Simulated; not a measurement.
## BH₄Br: nudged elastic band

System: BH₄Br.
Method: RKS B3LYP/def2-SVP.

It belongs to a series of runs on one base structure; here: band between the two ends. Figures and captions count atoms from 1; the log counts them from 0 in places.

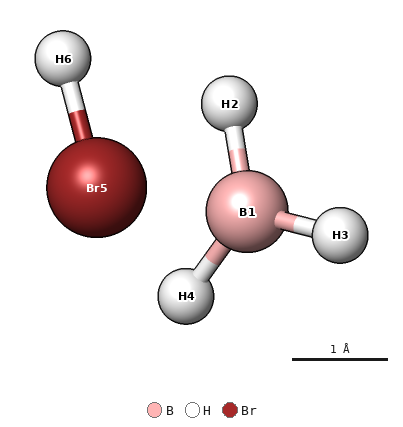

The structure as given in the input (ball-and-stick view, seen at a tilt; atoms are numbered from 1 in the order of the input). Bond lengths as drawn: Br–H 1.43 Å and B–H 1.20 to 1.21 Å.

Input file:
```yaml
crystal:
  periodic: [false, false, false]
  atoms:
    - { symbol: B, position_ang: [-0.00404, 0.220633, -0.041768] }
    - { symbol: H, position_ang: [-0.011451, 0.683235, 1.073074] }
    - { symbol: H, position_ang: [1.038848, 0.146001, -0.640701] }
    - { symbol: H, position_ang: [-1.04805, 0.07611, -0.625762] }
    - { symbol: Br, position_ang: [0.086119, -2.278305, 0.818499] }
    - { symbol: H, position_ang: [0.074574, -1.932974, 2.205858] }
basis:
  gaussian: { orbitals: def2-SVP }
hamiltonian:
  xc: b3lyp
neb:
  order_check: false
  images: 5
  f_tol: 0.05
  max_iterations: 60
  final_atoms:
    - { symbol: B, position_ang: [0.0196893, -0.58843006, -0.61727233] }
    - { symbol: H, position_ang: [0.00357566, 0.40317704, 2.6070564] }
    - { symbol: H, position_ang: [1.05863524, 0.01060216, -0.64778367] }
    - { symbol: H, position_ang: [-1.05849982, -0.06278526, -0.63684882] }
    - { symbol: Br, position_ang: [0.08597364, -2.49068825, -0.54911116] }
    - { symbol: H, position_ang: [0.02662598, -0.35717563, 2.63315958] }
  initial_path:
    images:
      - { positions_ang: [[-0.00404, 0.220633, -0.041768], [-0.011451, 0.683235, 1.073074], [1.038848, 0.146001, -0.640701], [-1.04805, 0.07611, -0.625762], [0.086119, -2.278305, 0.818499], [0.074574, -1.932974, 2.205858]] }
      - { positions_ang: [[-0.00367997, 0.15167648, -0.02256122], [-0.00762969, 0.44451175, 1.2337631], [1.03469243, 0.10933339, -0.62071264], [-1.0435661, 0.05994456, -0.60951131], [0.09246699, -2.26076194, 0.77431447], [0.06371635, -1.59000424, 2.0339076]] }
      - { positions_ang: [[-0.00331994, 0.08271996, -0.00335443], [-0.00380839, 0.20578851, 1.39445219], [1.03053685, 0.07266577, -0.60072429], [-1.0390822, 0.04377913, -0.59326061], [0.09881499, -2.24321888, 0.73012994], [0.0528587, -1.24703449, 1.8619572]] }
      - { positions_ang: [[-0.00295992, 0.01376344, 0.01585235], [1.292e-05, -0.03293474, 1.55514129], [1.02638128, 0.03599816, -0.58073593], [-1.0345983, 0.02761369, -0.57700992], [0.10516298, -2.22567582, 0.6859454], [0.04200104, -0.90406473, 1.6900068]] }
      - { positions_ang: [[0.00458982, -0.18696772, -0.19518921], [0.0012005, 0.11243585, 1.90577966], [1.0371326, 0.02753282, -0.60308518], [-1.04256548, -0.00251929, -0.59695622], [0.09876653, -2.3140133, 0.27425988], [0.03687602, -0.72176836, 2.00439106]] }
      - { positions_ang: [[0.01213956, -0.38769889, -0.40623077], [0.00238808, 0.25780645, 2.25641803], [1.04788392, 0.01906749, -0.62543442], [-1.05053265, -0.03265227, -0.61690252], [0.09237009, -2.40235078, -0.13742564], [0.031751, -0.53947199, 2.31877532]] }
      - { positions_ang: [[0.0196893, -0.58843006, -0.61727233], [0.00357566, 0.40317704, 2.6070564], [1.05863524, 0.01060216, -0.64778367], [-1.05849982, -0.06278526, -0.63684882], [0.08597364, -2.49068825, -0.54911116], [0.02662598, -0.35717563, 2.63315958]] }
```

Launched with:
```bash
dft run input.yaml --threads 1 --pin off --max-ram 2048MiB --backend cpu --events-out ev --progress --plain --runs-dir out
```

The program's output:
```
Engine: dft, x86_64-unknown-linux-gnu
Functional definition: B3LYP
  parameter a0 = 0.2
  parameter ax = 0.72
  parameter ac = 0.81
  exchange = (1 - a0 - ax)*slater_x + ax*b88_x + a0*exact_x
  correlation = (1 - ac)*vwn_rpa_c + ac*lyp_c
710 factors; integrals over basis functions are off by at most 3.6e-4 eV
mean field evaluation 1: about -70776.7243 eV, gradient 2.2e1 eV
mean field evaluation 2: about -70777.4328 eV, gradient 1.9e1 eV
mean field evaluation 4: about -70778.6861 eV, gradient 7.7e-1 eV
mean field evaluation 8: about -70778.6944 eV, gradient 9.1e-3 eV
mean field -70778.69443623 eV, -2601.0690450094 hartree, gradient 2.9e-5 eV, S^2 0.000000; 0 other end points of the search recorded, 0 dependent functions left out
the calculation of the forces begins
reference -70778.69466118 eV, -2601.0690532762 hartree; 22, 22 occupied and 44, 44 virtual orbitals, 710 factors
707 factors; integrals over basis functions are off by at most 7.2e-4 eV
mean field evaluation 16: about -70779.2481 eV, gradient 2.6e0 eV
mean field -70779.26708639 eV, -2601.0900895143 hartree, gradient 3.6e-5 eV, S^2 0.000000; 0 other end points of the search recorded, 0 dependent functions left out
[... from here on the field's lines of each further geometry are left out, up to the last ...]
NEB iter   1: max|band force component| = 4.119e0 eV/Å  barrier→ = 1.6625 eV  barrier← = 2.2351 eV  Δτ_max = 0.2000 Å  (165 SCF iters)
NEB iter   2: max|band force component| = 2.341e0 eV/Å  barrier→ = 0.7186 eV  barrier← = 1.2913 eV  Δτ_max = 0.2000 Å  (139 SCF iters)
NEB iter   3: max|band force component| = 9.921e-1 eV/Å  barrier→ = 0.2946 eV  barrier← = 0.8673 eV  Δτ_max = 0.2000 Å  (135 SCF iters)
NEB iter   4: max|band force component| = 1.665e0 eV/Å  barrier→ = 0.3421 eV  barrier← = 0.9148 eV  Δτ_max = 0.0997 Å  (131 SCF iters)
NEB iter   5: max|band force component| = 4.424e-1 eV/Å  barrier→ = 0.2750 eV  barrier← = 0.8476 eV  CI = image 2  Δτ_max = 0.0777 Å  (132 SCF iters)
NEB iter   6: max|band force component| = 3.924e-1 eV/Å  barrier→ = 0.2915 eV  barrier← = 0.8641 eV  CI = image 2  Δτ_max = 0.0354 Å  (130 SCF iters)
NEB iter   7: max|band force component| = 3.614e-1 eV/Å  barrier→ = 0.2952 eV  barrier← = 0.8679 eV  CI = image 2  Δτ_max = 0.0255 Å  (126 SCF iters)
NEB iter   8: max|band force component| = 1.640e-1 eV/Å  barrier→ = 0.2944 eV  barrier← = 0.8670 eV  CI = image 2  Δτ_max = 0.0122 Å  (120 SCF iters)
the calculation of the forces begins
reference -70779.25199723 eV, -2601.0895349979 hartree; 22, 22 occupied and 44, 44 virtual orbitals, 709 factors
711 factors; integrals over basis functions are off by at most 1.4e-3 eV
mean field -70778.40017820 eV, -2601.0582312261 hartree, gradient 9.6e-6 eV, S^2 0.000000; 1 other end points of the search recorded, 0 dependent functions left out
the calculation of the forces begins
reference -70778.40038618 eV, -2601.0582388692 hartree; 22, 22 occupied and 44, 44 virtual orbitals, 711 factors
NEB iter   9: max|band force component| = 2.475e-2 eV/Å  barrier→ = 0.2943 eV  barrier← = 0.8669 eV  CI = image 2  Δτ_max = 0.0000 Å  (225 SCF iters)
```

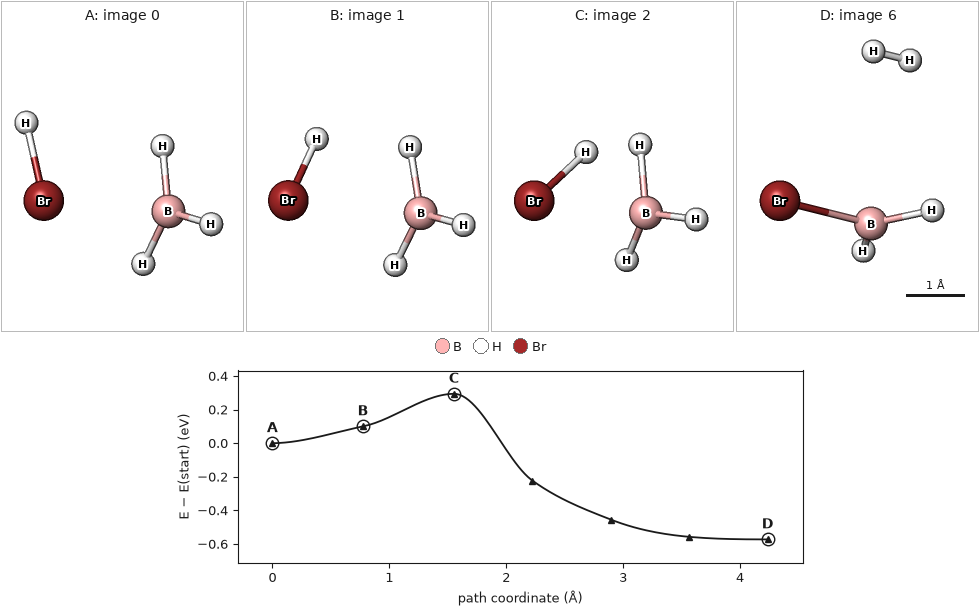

Images of the last band (counted from 0; ball-and-stick, seen at a tilt) above the energy along the path; the line is a cubic interpolation that uses the forces. The highest image is number 2, 0.294 eV above the start and 0.867 eV above the end (the climbing image); the end lies 0.573 eV below the start. The path is 4.24 Å long. The band converged in 9 iterations.

```
Total energy: -70778.40038618 eV, -2601.0582388692 hartree
Atom 0 at     0.007546    -0.107530     0.124138 Å, force     0.000190     0.002168     0.020217 eV/Å
Atom 1 at     0.000564     0.282286     1.323653 Å, force    -0.000697    -0.000550    -0.004026 eV/Å
Atom 2 at     1.069116     0.057665    -0.402807 Å, force    -0.005113     0.000936    -0.007861 eV/Å
Atom 3 at    -1.067740    -0.013733    -0.392397 Å, force     0.004760     0.002069    -0.008056 eV/Å
Atom 4 at     0.086294    -2.386218     0.743834 Å, force    -0.000009     0.000570     0.003443 eV/Å
Atom 5 at     0.040220    -0.917771     1.392780 Å, force     0.000868    -0.005193    -0.003717 eV/Å
Dipole moment:    -0.001526     0.071547     0.181945 e Å
this run last wrote the band of iteration 9 to [file]
```

The last band as extended XYZ (Å, eV, eV/Å):
```
6
Properties=species:S:1:pos:R:3:forces:R:3 image=0 energy=-70778.69444
B    -0.0040    0.2206   -0.0418    0.0006  -0.0178   0.0210
H    -0.0115    0.6832    1.0731   -0.0001   0.0021  -0.0050
H     1.0388    0.1460   -0.6407   -0.0112   0.0096  -0.0133
H    -1.0480    0.0761   -0.6258    0.0104   0.0107  -0.0132
Br    0.0861   -2.2783    0.8185    0.0002   0.0042   0.0114
H     0.0746   -1.9330    2.2059    0.0001  -0.0089  -0.0008
6
Properties=species:S:1:pos:R:3:forces:R:3 image=1 energy=-70778.59404
B    -0.0025    0.1667    0.0383   -0.0023   0.0565  -0.0176
H    -0.0069    0.4894    1.2052   -0.0013   0.0401  -0.0230
H     1.0463    0.1244   -0.5470   -0.0043   0.0158  -0.0264
H    -1.0525    0.0547   -0.5355    0.0032   0.0157  -0.0265
Br    0.0916   -2.5123    0.8569    0.0009  -0.0257   0.0177
H     0.0601   -1.4083    1.7713    0.0039  -0.1025   0.0757
6
Properties=species:S:1:pos:R:3:forces:R:3 image=2 energy=-70778.40018
B     0.0075   -0.1075    0.1241    0.0002   0.0022   0.0202
H     0.0006    0.2823    1.3237   -0.0007  -0.0006  -0.0040
H     1.0691    0.0577   -0.4028   -0.0051   0.0009  -0.0079
H    -1.0677   -0.0137   -0.3924    0.0048   0.0021  -0.0081
Br    0.0863   -2.3862    0.7438    0.0000   0.0006   0.0034
H     0.0402   -0.9178    1.3928    0.0009  -0.0052  -0.0037
6
Properties=species:S:1:pos:R:3:forces:R:3 image=3 energy=-70778.91657
B     0.0189   -0.4399    0.0587    0.0080  -0.2733  -0.0928
H     0.0035    0.2658    1.4213   -0.0016   0.0103   0.0582
H     1.0499    0.0619   -0.3032   -0.0119  -0.0388   0.0662
H    -1.0445   -0.0055   -0.2968    0.0151  -0.0361   0.0668
Br    0.0834   -2.4346    0.3583    0.0013  -0.0416  -0.2536
H     0.0248   -0.5330    1.5508   -0.0109   0.3794   0.1552
6
Properties=species:S:1:pos:R:3:forces:R:3 image=4 energy=-70779.14900
B     0.0210   -0.5387   -0.2031    0.0020  -0.0566  -0.1047
H     0.0030    0.3134    1.7784   -0.0013   0.0530   0.1229
H     1.0572    0.0528   -0.3236    0.0039  -0.0316  -0.0317
H    -1.0528   -0.0171   -0.3162   -0.0024  -0.0319  -0.0318
Br    0.0852   -2.4585   -0.0588    0.0000  -0.0145  -0.1035
H     0.0224   -0.4372    1.9125   -0.0021   0.0817   0.1488
6
Properties=species:S:1:pos:R:3:forces:R:3 image=5 energy=-70779.25178
B     0.0207   -0.5648   -0.4164    0.0003  -0.0115  -0.0195
H     0.0007    0.3531    2.1742   -0.0002   0.0109   0.0316
H     1.0596    0.0333   -0.4423    0.0003  -0.0033  -0.0146
H    -1.0564   -0.0385   -0.4331   -0.0002  -0.0035  -0.0147
Br    0.0855   -2.4713   -0.3899    0.0000  -0.0032  -0.0200
H     0.0260   -0.3970    2.2968   -0.0002   0.0105   0.0371
6
Properties=species:S:1:pos:R:3:forces:R:3 image=6 energy=-70779.26709
B     0.0197   -0.5884   -0.6173   -0.0003   0.0080  -0.0076
H     0.0036    0.4032    2.6071    0.0005  -0.0175  -0.0007
H     1.0586    0.0106   -0.6478   -0.0067  -0.0071   0.0028
H    -1.0585   -0.0628   -0.6368    0.0072  -0.0066   0.0027
Br    0.0860   -2.4907   -0.5491   -0.0002   0.0055   0.0007
H     0.0266   -0.3572    2.6332   -0.0005   0.0176   0.0021
```

Key numbers:

```csv
quantity,value
outcome,converged
"highest image above the start",0.294 eV
"highest image above the end",0.867 eV
hardware,"1 thread of Intel Xeon (Sapphire Rapids), 32 GiB of memory available, shared host"
wall time,73 s
peak memory,0.13 GiB
```

Notes:

Whether the highest image is a saddle point, and of what order, was not checked.
